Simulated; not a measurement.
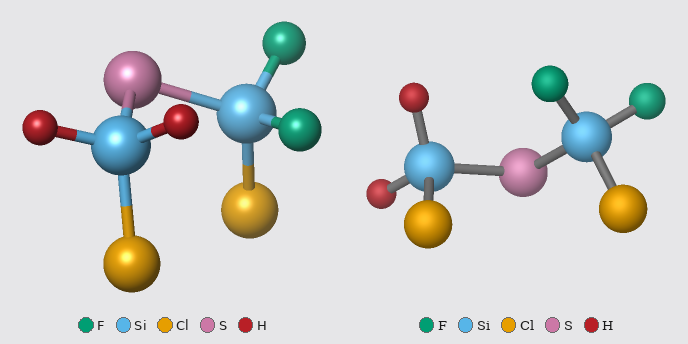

Two views of one molecule.

The geometry was computed by an optimisation with PBE0-D4/def2-TZVP. No frequency run is at hand to confirm it as a minimum.

Description:

It has 9 atoms: 2 chlorine, 2 fluorine, 2 hydrogen, 1 sulfur and 2 silicon (Cl₂F₂H₂SSi₂). SMILES: `F[Si](F)(Cl)S[SiH2]Cl`. It has no ring. Among its groups: Si–H bond. The point group is C1. Coordination: 2 Si tetrahedral; 1 S bent.

Time and hardware: the PBE0-D4/def2-TZVP relaxation behind this took 61 s of wall time on one NVIDIA H100 GPU, with 2 threads of AMD EPYC 7R13. Shared host and GPU; development build.
